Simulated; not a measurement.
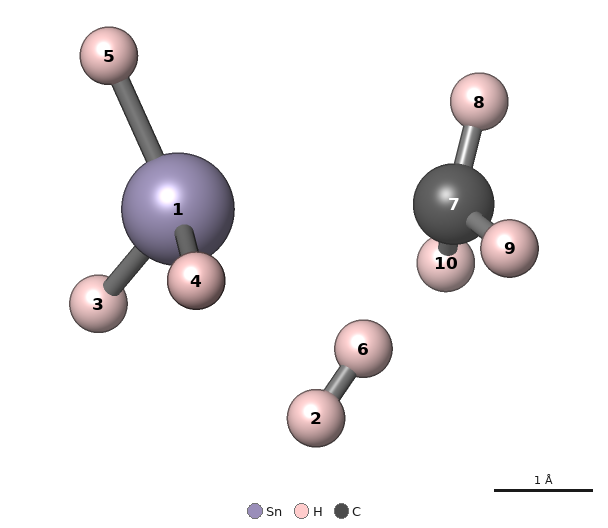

(Drawn from a calculation with the program.)

Geometry: start.

Estimate the angles H3–Sn1–H4, H3–Sn1–H5, H8–C7–H9, H9–C7–H10.

```csv
angle,degrees
H3–Sn1–H4,114.4
H3–Sn1–H5,111.7
H8–C7–H9,113.5
H9–C7–H10,115.5
```

The PBE0-D4/def2-SVP run behind this (10 atoms in its input) took 2 min (wall time) on 4 threads of Intel Xeon at 2.5 GHz. The host was shared with other jobs. The program was a development build.
